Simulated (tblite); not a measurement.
Geometry relaxation of C₉H₁₀Si

- system: C₉H₁₀Si, SMILES [SiH3][C@H]1C=Cc2ccccc21
- method: GFN2-xTB geometry optimisation, gas phase (tblite 0.8.0)

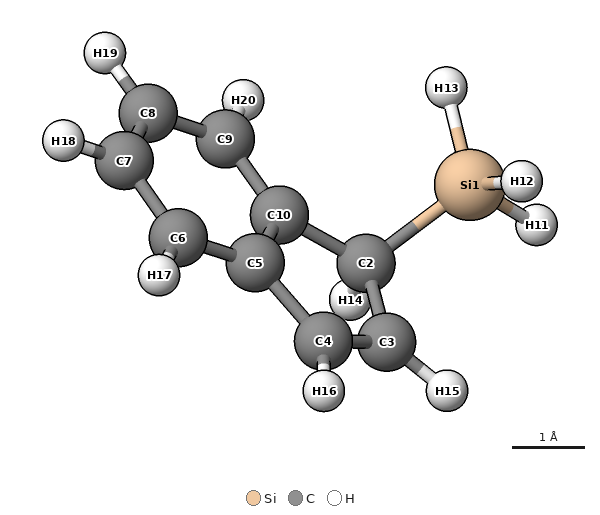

**Figure 1.** The starting structure (ball-and-stick view, seen at a tilt; atoms are numbered from 1 in the order of the input).

Input
```
{"job": {"xc": "GFN2-xTB", "basis": "xTB", "kind": "relax"}, "charge": 0, "multiplicity": 1}
Si    -1.797500    -0.358100    -2.747000
C      0.032600    -0.452700    -2.798200
C      0.590600     0.804100    -3.376700
C      1.417100     1.366600    -2.512000
C      1.492300     0.532600    -1.296000
C      2.245700     0.760400    -0.163300
C      2.144400    -0.187200     0.852200
C      1.329200    -1.276000     0.704300
C      0.578600    -1.501400    -0.438700
C      0.668700    -0.564400    -1.445600
H     -2.340800    -0.785400    -4.064600
H     -2.228400     1.038500    -2.524800
H     -2.400600    -1.207100    -1.718400
H      0.381800    -1.257900    -3.480300
H      0.307400     1.184500    -4.362300
H      1.939100     2.293800    -2.695900
H      2.895400     1.623800    -0.040700
H      2.738200    -0.012400     1.748500
H      1.267100    -1.992800     1.517700
H     -0.062500    -2.366400    -0.532600
```

The first line tells a small driver script what to run in tblite; the rest is the geometry in Å.

Machine: 1 CPU thread, shared host.

Launch command:
```bash
OMP_NUM_THREADS=1 python <driver script> task.json out
```

The program's output
```
step      E/eV     max force
  0    -709.33370    2.195
  1    -709.47193    0.937
  2    -709.50571    0.563
  3    -709.52786    0.384
  4    -709.54142    0.294
  5    -709.55067    0.304
  6    -709.55730    0.254
  7    -709.56189    0.168
  8    -709.56618    0.152
  9    -709.56992    0.132
 10    -709.57231    0.106
 11    -709.57377    0.086
 12    -709.57491    0.090
 13    -709.57596    0.092
 14    -709.57717    0.087
 15    -709.57867    0.096
 16    -709.58016    0.095
 17    -709.58121    0.060
 18    -709.58187    0.060
 19    -709.58249    0.056
 20    -709.58334    0.074
 21    -709.58431    0.086
 22    -709.58514    0.071
 23    -709.58581    0.052
 24    -709.58650    0.057
 25    -709.58731    0.066
 26    -709.58812    0.062
 27    -709.58884    0.063
 28    -709.58955    0.068
 29    -709.59039    0.060
 30    -709.59137    0.068
 31    -709.59237    0.082
 32    -709.59337    0.095
 33    -709.59455    0.105
 34    -709.59597    0.101
 35    -709.59736    0.075
 36    -709.59846    0.069
 37    -709.59937    0.078
 38    -709.60038    0.080
 39    -709.60161    0.086
 40    -709.60299    0.089
 41    -709.60439    0.076
 42    -709.60578    0.096
 43    -709.60711    0.097
 44    -709.60829    0.085
 45    -709.60934    0.074
 46    -709.61039    0.072
 47    -709.61147    0.073
 48    -709.61209    0.097
 49    -709.61317    0.074
 50    -709.61390    0.060
 51    -709.61491    0.062
 52    -709.61560    0.063
 53    -709.61625    0.049
 54    -709.61651    0.028
 55    -709.61667    0.026
 56    -709.61681    0.027
 57    -709.61693    0.027
 58    -709.61704    0.023
 59    -709.61713    0.025
 60    -709.61722    0.020
 61    -709.61729    0.022
 62    -709.61735    0.022
 63    -709.61742    0.021
 64    -709.61750    0.023
 65    -709.61761    0.025
 66    -709.61772    0.028
 67    -709.61783    0.029
 68    -709.61797    0.027
 69    -709.61811    0.029
 70    -709.61824    0.031
 71    -709.61834    0.025
 72    -709.61844    0.030
 73    -709.61859    0.030
 74    -709.61877    0.031
 75    -709.61897    0.035
 76    -709.61913    0.035
 77    -709.61926    0.031
 78    -709.61937    0.027
 79    -709.61948    0.023
 80    -709.61955    0.016
 81    -709.61961    0.017
 82    -709.61965    0.014
 83    -709.61968    0.011
 84    -709.61970    0.010
 85    -709.61972    0.012
 86    -709.61974    0.012
 87    -709.61978    0.012
 88    -709.61982    0.014
 89    -709.61985    0.012
 90    -709.61987    0.014
 91    -709.61989    0.012
 92    -709.61991    0.010
 93    -709.61992    0.013
 94    -709.61995    0.015
 95    -709.61997    0.011
 96    -709.61999    0.009
 97    -709.62000    0.007
 98    -709.62000    0.007
 99    -709.62001    0.007
100    -709.62002    0.007
101    -709.62003    0.006
102    -709.62003    0.007
103    -709.62004    0.006
104    -709.62005    0.007
105    -709.62005    0.007
106    -709.62006    0.007
107    -709.62007    0.009
108    -709.62008    0.008
109    -709.62009    0.007
110    -709.62010    0.007
111    -709.62010    0.007
112    -709.62011    0.005
113    -709.62011    0.005
114    -709.62012    0.005
115    -709.62012    0.005
116    -709.62012    0.005
117    -709.62013    0.005
118    -709.62013    0.003
119    -709.62013    0.004
120    -709.62014    0.004
121    -709.62014    0.004
122    -709.62014    0.003
```

Trajectory as extended XYZ (Å, eV, eV/Å), 12 frames, from step=0 to step=122
```
20
Properties=species:S:1:pos:R:3:forces:R:3 step=0 energy=-709.33370
Si   -1.7975   -0.3581   -2.7470   -2.1630   0.1620  -0.2970
C     0.0326   -0.4527   -2.7982    1.4100  -0.9130  -0.6700
C     0.5906    0.8041   -3.3767   -0.4670  -0.0910  -0.4800
C     1.4171    1.3666   -2.5120    0.4870   0.2170   0.7940
C     1.4923    0.5326   -1.2960    0.7920   1.8870  -0.7930
C     2.2457    0.7604   -0.1633    0.1290  -0.2380   0.5420
C     2.1444   -0.1872    0.8522    0.7320   1.1190  -0.0260
C     1.3292   -1.2760    0.7043   -0.4060  -0.9710   0.4670
C     0.5786   -1.5014   -0.4387   -0.1010   0.0990  -0.1440
C     0.6687   -0.5644   -1.4456   -0.2790  -0.2420  -0.6820
H    -2.3408   -0.7854   -4.0646    0.1450   0.0970   0.2680
H    -2.2284    1.0385   -2.5248    0.1100  -0.2280   0.0350
H    -2.4006   -1.2071   -1.7184    0.1100  -0.0190   0.0140
H     0.3818   -1.2579   -3.4803   -0.3450  -0.0070   0.4780
H     0.3074    1.1845   -4.3623    0.1650  -0.3020   0.4980
H     1.9391    2.2938   -2.6959    0.1080  -0.1230   0.3240
H     2.8954    1.6238   -0.0407   -0.2140  -0.1840  -0.1690
H     2.7382   -0.0124    1.7485   -0.2610  -0.2920  -0.1040
H     1.2671   -1.9928    1.5177   -0.0010   0.0330  -0.0940
H    -0.0625   -2.3664   -0.5326    0.0500  -0.0030   0.0370
20
Properties=species:S:1:pos:R:3:forces:R:3 step=11 energy=-709.57377
Si   -1.8641   -0.3588   -2.7592    0.0160   0.0210   0.0470
C     0.0527   -0.4711   -2.8156   -0.0520  -0.0310   0.0120
C     0.6149    0.7869   -3.3860   -0.0080  -0.0490  -0.0040
C     1.4289    1.3919   -2.5096    0.0080   0.0060  -0.0260
C     1.5212    0.5918   -1.3127   -0.0050   0.0250   0.0180
C     2.2562    0.7753   -0.1507   -0.0040  -0.0010   0.0240
C     2.1529   -0.1703    0.8526   -0.0200  -0.0380   0.0040
C     1.3278   -1.2766    0.6988   -0.0420  -0.0590  -0.0270
C     0.5977   -1.4712   -0.4639   -0.0350   0.0120  -0.0190
C     0.6987   -0.5356   -1.4743   -0.0220  -0.0050  -0.0260
H    -2.3654   -0.7807   -4.0709   -0.0050   0.0120   0.0140
H    -2.2388    1.0278   -2.5017   -0.0360   0.0420   0.0380
H    -2.3937   -1.2286   -1.7107    0.0250  -0.0300  -0.0180
H     0.3007   -1.3449   -3.4230    0.0250   0.0050   0.0050
H     0.3342    1.1451   -4.3619    0.0820  -0.0250  -0.0050
H     1.9563    2.3185   -2.6435    0.0030   0.0520  -0.0500
H     2.8949    1.6379   -0.0383    0.0240   0.0380   0.0240
H     2.7150   -0.0594    1.7690    0.0040   0.0470  -0.0220
H     1.2517   -1.9999    1.4969    0.0200  -0.0140   0.0260
H    -0.0433   -2.3356   -0.5697    0.0230  -0.0100  -0.0150
20
Properties=species:S:1:pos:R:3:forces:R:3 step=22 energy=-709.58514
Si   -1.8639   -0.3380   -2.7336    0.0110  -0.0100  -0.0050
C     0.0503   -0.4677   -2.8158    0.0460  -0.0400  -0.0060
C     0.6371    0.7680   -3.4037   -0.0150   0.0050   0.0090
C     1.4265    1.3974   -2.5211    0.0410  -0.0270  -0.0030
C     1.5030    0.6157   -1.3085    0.0080  -0.0200   0.0100
C     2.2354    0.7860   -0.1421    0.0040   0.0310   0.0330
C     2.1349   -0.1685    0.8540    0.0010  -0.0230  -0.0110
C     1.3211   -1.2825    0.6935    0.0030  -0.0210  -0.0280
C     0.5972   -1.4673   -0.4740   -0.0410  -0.0070   0.0090
C     0.6912   -0.5196   -1.4734   -0.0440   0.0020   0.0160
H    -2.3776   -0.7397   -4.0453   -0.0170   0.0260  -0.0310
H    -2.2651    1.0347   -2.4374    0.0250   0.0040   0.0410
H    -2.3631   -1.2604   -1.7167   -0.0020  -0.0110   0.0250
H     0.2878   -1.3574   -3.4030   -0.0140  -0.0080  -0.0290
H     0.4118    1.0942   -4.4039   -0.0150   0.0000  -0.0080
H     1.9522    2.3222   -2.6786    0.0210   0.0140   0.0120
H     2.8823    1.6402   -0.0138    0.0010   0.0700  -0.0120
H     2.7035   -0.0566    1.7665   -0.0140   0.0240  -0.0130
H     1.2619   -2.0180    1.4832   -0.0040   0.0100  -0.0110
H    -0.0281   -2.3400   -0.6008    0.0050  -0.0190   0.0030
20
Properties=species:S:1:pos:R:3:forces:R:3 step=33 energy=-709.59455
Si   -1.8525   -0.3280   -2.7067    0.0110   0.0170   0.0090
C     0.0575   -0.4827   -2.8306    0.0210   0.0240  -0.0420
C     0.6659    0.7371   -3.4263   -0.0370   0.0810  -0.0160
C     1.4401    1.3782   -2.5380    0.0130   0.0030   0.0000
C     1.4826    0.6159   -1.3136    0.0370   0.0190   0.0050
C     2.1923    0.8128   -0.1377   -0.0250   0.0150   0.0060
C     2.1041   -0.1508    0.8501    0.0250   0.0220   0.0030
C     1.3151   -1.2812    0.6780    0.0560  -0.0120   0.0260
C     0.5897   -1.4742   -0.4859    0.0200  -0.0040   0.0190
C     0.6812   -0.5265   -1.4836    0.0340   0.0270   0.0250
H    -2.4093   -0.6220   -4.0310    0.0010   0.0180   0.0250
H    -2.2162    1.0218   -2.2854    0.0230   0.0250   0.0070
H    -2.3230   -1.3002   -1.7209   -0.0260  -0.0290  -0.0350
H     0.2760   -1.3757   -3.4144   -0.0020  -0.0930  -0.0490
H     0.4693    1.0461   -4.4369   -0.0330   0.0040  -0.0430
H     1.9848    2.2944   -2.6922   -0.0370  -0.0280  -0.0180
H     2.8050    1.6937   -0.0028   -0.0050  -0.0390  -0.0080
H     2.6699   -0.0312    1.7624   -0.0230   0.0010   0.0370
H     1.2837   -2.0274    1.4571   -0.0320  -0.0160   0.0460
H    -0.0176   -2.3576   -0.6162   -0.0200  -0.0380   0.0030
20
Properties=species:S:1:pos:R:3:forces:R:3 step=44 energy=-709.60829
Si   -1.8137   -0.2978   -2.6541   -0.0080  -0.0050  -0.0120
C     0.0851   -0.5248   -2.8588   -0.0510   0.0380  -0.0210
C     0.6818    0.6953   -3.4621   -0.0410   0.0560   0.0160
C     1.4440    1.3505   -2.5720    0.0090   0.0100   0.0060
C     1.4878    0.6005   -1.3390   -0.0050  -0.0100  -0.0190
C     2.1466    0.8329   -0.1384   -0.0100   0.0170  -0.0450
C     2.0631   -0.1236    0.8571   -0.0150   0.0620  -0.0010
C     1.3173   -1.2806    0.6733    0.0120   0.0160   0.0280
C     0.6220   -1.4991   -0.5038   -0.0140  -0.0040   0.0210
C     0.7138   -0.5615   -1.5128    0.0250  -0.0320  -0.0090
H    -2.4451   -0.4055   -3.9716    0.0320   0.0350  -0.0260
H    -2.0731    1.0142   -2.0654    0.0070  -0.0300   0.0200
H    -2.3148   -1.3808   -1.8075    0.0000   0.0200   0.0190
H     0.2500   -1.4204   -3.4573    0.0340  -0.0460   0.0350
H     0.4732    1.0025   -4.4726    0.0150  -0.0230   0.0070
H     1.9763    2.2713   -2.7386   -0.0230  -0.0040   0.0210
H     2.7091    1.7436    0.0127    0.0370  -0.0350  -0.0140
H     2.5776    0.0306    1.7944    0.0150   0.0080   0.0040
H     1.2760   -2.0160    1.4623   -0.0140  -0.0180   0.0340
H     0.0216   -2.3886   -0.6202   -0.0070  -0.0570  -0.0620
20
Properties=species:S:1:pos:R:3:forces:R:3 step=55 energy=-709.61667
Si   -1.7950   -0.2869   -2.6342    0.0040   0.0050   0.0060
C     0.0944   -0.5516   -2.8675    0.0090  -0.0170  -0.0070
C     0.6740    0.6744   -3.4749   -0.0040  -0.0020   0.0090
C     1.4296    1.3395   -2.5865    0.0030   0.0010   0.0040
C     1.4850    0.5910   -1.3542   -0.0150  -0.0130   0.0000
C     2.1331    0.8372   -0.1518    0.0040   0.0030   0.0020
C     2.0298   -0.1002    0.8596   -0.0030   0.0000   0.0080
C     1.3033   -1.2715    0.6801   -0.0030   0.0050  -0.0120
C     0.6430   -1.5194   -0.5126   -0.0080   0.0010   0.0000
C     0.7294   -0.5831   -1.5246   -0.0140  -0.0180  -0.0130
H    -2.4247   -0.2487   -3.9565    0.0150  -0.0010   0.0080
H    -1.9903    0.9786   -1.9313   -0.0150  -0.0020   0.0080
H    -2.3266   -1.4041   -1.8529   -0.0060   0.0000  -0.0230
H     0.2554   -1.4527   -3.4590   -0.0060  -0.0030   0.0060
H     0.4612    0.9721   -4.4870    0.0090   0.0030   0.0040
H     1.9416    2.2713   -2.7480    0.0070   0.0190  -0.0020
H     2.7071    1.7410   -0.0087    0.0060   0.0150  -0.0050
H     2.5212    0.0781    1.8052    0.0170  -0.0090   0.0000
H     1.2514   -1.9932    1.4831   -0.0020   0.0090  -0.0150
H     0.0754   -2.4292   -0.6525    0.0030   0.0050   0.0220
20
Properties=species:S:1:pos:R:3:forces:R:3 step=66 energy=-709.61772
Si   -1.7898   -0.2825   -2.6291   -0.0140  -0.0060  -0.0050
C     0.0969   -0.5569   -2.8700    0.0010  -0.0160   0.0080
C     0.6766    0.6685   -3.4778   -0.0030  -0.0060   0.0040
C     1.4272    1.3364   -2.5874   -0.0030   0.0090  -0.0010
C     1.4810    0.5886   -1.3556   -0.0030  -0.0010   0.0030
C     2.1290    0.8412   -0.1545    0.0040  -0.0100   0.0080
C     2.0290   -0.0956    0.8579    0.0100  -0.0060   0.0140
C     1.3018   -1.2671    0.6818    0.0100   0.0040  -0.0140
C     0.6419   -1.5197   -0.5099    0.0000  -0.0070  -0.0010
C     0.7300   -0.5885   -1.5267   -0.0150   0.0010   0.0090
H    -2.4090   -0.2114   -3.9539   -0.0050   0.0080  -0.0120
H    -1.9878    0.9638   -1.8942   -0.0010   0.0010   0.0040
H    -2.3353   -1.4171   -1.8838    0.0010  -0.0050  -0.0090
H     0.2485   -1.4597   -3.4608    0.0070  -0.0040   0.0000
H     0.4702    0.9650   -4.4913   -0.0070  -0.0020  -0.0020
H     1.9342    2.2714   -2.7458    0.0150   0.0160  -0.0090
H     2.6997    1.7488   -0.0178   -0.0010  -0.0130   0.0100
H     2.5268    0.0786    1.8005    0.0110   0.0130   0.0130
H     1.2498   -1.9888    1.4852    0.0060   0.0240  -0.0140
H     0.0776   -2.4323   -0.6412   -0.0140   0.0030  -0.0070
20
Properties=species:S:1:pos:R:3:forces:R:3 step=77 energy=-709.61926
Si   -1.7998   -0.2890   -2.6495   -0.0060   0.0010  -0.0010
C     0.0911   -0.5592   -2.8588   -0.0120   0.0150   0.0030
C     0.6677    0.6664   -3.4694    0.0200   0.0100   0.0070
C     1.4178    1.3385   -2.5815    0.0110  -0.0030  -0.0180
C     1.4788    0.5916   -1.3489    0.0100   0.0130  -0.0090
C     2.1433    0.8401   -0.1553   -0.0010  -0.0110  -0.0100
C     2.0526   -0.0985    0.8561   -0.0080   0.0170   0.0060
C     1.3110   -1.2619    0.6882    0.0010   0.0070   0.0130
C     0.6348   -1.5103   -0.4951   -0.0010   0.0000   0.0050
C     0.7227   -0.5833   -1.5148   -0.0020   0.0180   0.0170
H    -2.3872   -0.1724   -3.9864   -0.0030   0.0020   0.0070
H    -2.0122    0.9338   -1.8785    0.0010  -0.0100  -0.0050
H    -2.3635   -1.4461   -1.9543    0.0000  -0.0080  -0.0040
H     0.2543   -1.4630   -3.4448    0.0020  -0.0110  -0.0020
H     0.4617    0.9584   -4.4843   -0.0090   0.0040   0.0020
H     1.9243    2.2732   -2.7452    0.0100   0.0110  -0.0010
H     2.7226    1.7430   -0.0204   -0.0180  -0.0170  -0.0180
H     2.5646    0.0736    1.7917    0.0030  -0.0080   0.0100
H     1.2584   -1.9785    1.4948    0.0060  -0.0100   0.0020
H     0.0554   -2.4140   -0.6180   -0.0040  -0.0200  -0.0030
20
Properties=species:S:1:pos:R:3:forces:R:3 step=88 energy=-709.61982
Si   -1.8041   -0.2922   -2.6536    0.0040   0.0120  -0.0040
C     0.0877   -0.5581   -2.8548    0.0000   0.0020  -0.0040
C     0.6681    0.6649   -3.4685   -0.0010  -0.0020  -0.0010
C     1.4225    1.3359   -2.5837   -0.0030   0.0030  -0.0050
C     1.4791    0.5922   -1.3488    0.0090   0.0010  -0.0080
C     2.1450    0.8406   -0.1565    0.0020   0.0040  -0.0040
C     2.0541   -0.0945    0.8579    0.0000   0.0020  -0.0010
C     1.3124   -1.2580    0.6923   -0.0050   0.0000   0.0020
C     0.6319   -1.5061   -0.4889    0.0040  -0.0050  -0.0060
C     0.7185   -0.5802   -1.5100   -0.0050   0.0070  -0.0010
H    -2.3854   -0.1399   -3.9890   -0.0020  -0.0020  -0.0040
H    -2.0163    0.9131   -1.8568   -0.0090  -0.0030   0.0060
H    -2.3721   -1.4675   -1.9944   -0.0050  -0.0110   0.0080
H     0.2531   -1.4645   -3.4370    0.0030   0.0020  -0.0040
H     0.4578    0.9567   -4.4828    0.0030  -0.0010   0.0050
H     1.9321    2.2688   -2.7499    0.0040  -0.0030   0.0020
H     2.7252    1.7428   -0.0282    0.0060   0.0040   0.0050
H     2.5696    0.0763    1.7920    0.0010   0.0020   0.0050
H     1.2657   -1.9766    1.4975   -0.0040  -0.0050   0.0060
H     0.0536   -2.4111   -0.6113   -0.0030  -0.0060   0.0030
20
Properties=species:S:1:pos:R:3:forces:R:3 step=99 energy=-709.62001
Si   -1.8085   -0.2950   -2.6548    0.0020  -0.0020   0.0000
C     0.0850   -0.5539   -2.8534    0.0010  -0.0030  -0.0020
C     0.6679    0.6678   -3.4674   -0.0010   0.0000   0.0010
C     1.4272    1.3356   -2.5847   -0.0010   0.0010   0.0000
C     1.4827    0.5923   -1.3494    0.0050  -0.0040   0.0000
C     2.1495    0.8398   -0.1575    0.0020   0.0020   0.0020
C     2.0552   -0.0935    0.8584    0.0000  -0.0030   0.0020
C     1.3119   -1.2561    0.6934   -0.0040  -0.0010  -0.0010
C     0.6316   -1.5041   -0.4881    0.0000  -0.0010  -0.0010
C     0.7180   -0.5778   -1.5091   -0.0070   0.0010  -0.0010
H    -2.3868   -0.1389   -3.9914    0.0010   0.0000   0.0000
H    -2.0329    0.9030   -1.8501    0.0010  -0.0010   0.0010
H    -2.3752   -1.4763   -2.0036    0.0040  -0.0020   0.0010
H     0.2531   -1.4591   -3.4372   -0.0020  -0.0010   0.0000
H     0.4580    0.9596   -4.4817   -0.0020   0.0020   0.0000
H     1.9423    2.2651   -2.7519    0.0010   0.0040  -0.0010
H     2.7330    1.7399   -0.0290    0.0030   0.0060  -0.0010
H     2.5695    0.0781    1.7931    0.0010   0.0000   0.0000
H     1.2637   -1.9744    1.4991   -0.0030   0.0010   0.0010
H     0.0531   -2.4094   -0.6091   -0.0030   0.0030  -0.0020
20
Properties=species:S:1:pos:R:3:forces:R:3 step=110 energy=-709.62010
Si   -1.8085   -0.2987   -2.6541   -0.0050  -0.0050   0.0020
C     0.0853   -0.5516   -2.8536   -0.0030  -0.0010  -0.0010
C     0.6674    0.6707   -3.4670   -0.0010   0.0020   0.0010
C     1.4300    1.3362   -2.5855    0.0000   0.0000   0.0030
C     1.4866    0.5919   -1.3507    0.0040  -0.0030   0.0020
C     2.1537    0.8384   -0.1586    0.0000  -0.0010   0.0020
C     2.0560   -0.0942    0.8578    0.0000   0.0000   0.0000
C     1.3088   -1.2545    0.6935   -0.0020   0.0010   0.0010
C     0.6291   -1.5018   -0.4885   -0.0010   0.0020   0.0020
C     0.7191   -0.5764   -1.5099   -0.0020   0.0010   0.0020
H    -2.3863   -0.1431   -3.9911   -0.0010  -0.0010   0.0040
H    -2.0385    0.8970   -1.8476    0.0020   0.0000   0.0010
H    -2.3687   -1.4837   -2.0032    0.0020   0.0040  -0.0040
H     0.2535   -1.4564   -3.4378    0.0040  -0.0030  -0.0040
H     0.4532    0.9651   -4.4795    0.0040   0.0000  -0.0030
H     1.9464    2.2652   -2.7529   -0.0020   0.0010   0.0000
H     2.7390    1.7377   -0.0303    0.0000  -0.0020  -0.0010
H     2.5697    0.0763    1.7932    0.0000   0.0010  -0.0040
H     1.2563   -1.9712    1.5004    0.0000   0.0010  -0.0010
H     0.0462   -2.4043   -0.6091    0.0010   0.0010  -0.0010
20
Properties=species:S:1:pos:R:3:forces:R:3 step=122 energy=-709.62014
Si   -1.8082   -0.3013   -2.6531   -0.0020   0.0020  -0.0010
C     0.0857   -0.5509   -2.8545    0.0000   0.0000  -0.0010
C     0.6678    0.6717   -3.4674   -0.0010   0.0010   0.0000
C     1.4308    1.3367   -2.5858    0.0010   0.0000   0.0000
C     1.4874    0.5920   -1.3512    0.0000   0.0010   0.0000
C     2.1554    0.8377   -0.1595    0.0010   0.0000   0.0000
C     2.0560   -0.0941    0.8574   -0.0010   0.0000   0.0000
C     1.3060   -1.2526    0.6942    0.0000  -0.0010  -0.0010
C     0.6265   -1.4997   -0.4880   -0.0010   0.0010   0.0000
C     0.7186   -0.5754   -1.5102    0.0010   0.0000  -0.0020
H    -2.3885   -0.1399   -3.9880   -0.0010   0.0000   0.0000
H    -2.0384    0.8899   -1.8399    0.0010  -0.0010   0.0000
H    -2.3662   -1.4905   -2.0087   -0.0010  -0.0010   0.0010
H     0.2559   -1.4552   -3.4392    0.0000  -0.0010   0.0000
H     0.4551    0.9663   -4.4803    0.0000  -0.0010   0.0000
H     1.9468    2.2658   -2.7533    0.0000   0.0000   0.0010
H     2.7430    1.7355   -0.0322    0.0000   0.0010   0.0000
H     2.5708    0.0763    1.7922    0.0000  -0.0010   0.0000
H     1.2518   -1.9685    1.5016    0.0000   0.0000   0.0010
H     0.0422   -2.4013   -0.6085    0.0010   0.0000   0.0010
```

Summary

- outcome: converged
- total energy: −709.6201 eV
- wall time: 1.1 s
- peak memory: 0.18 GiB

Hardware used: one thread of Arm Neoverse V1. The machine was shared with other jobs.
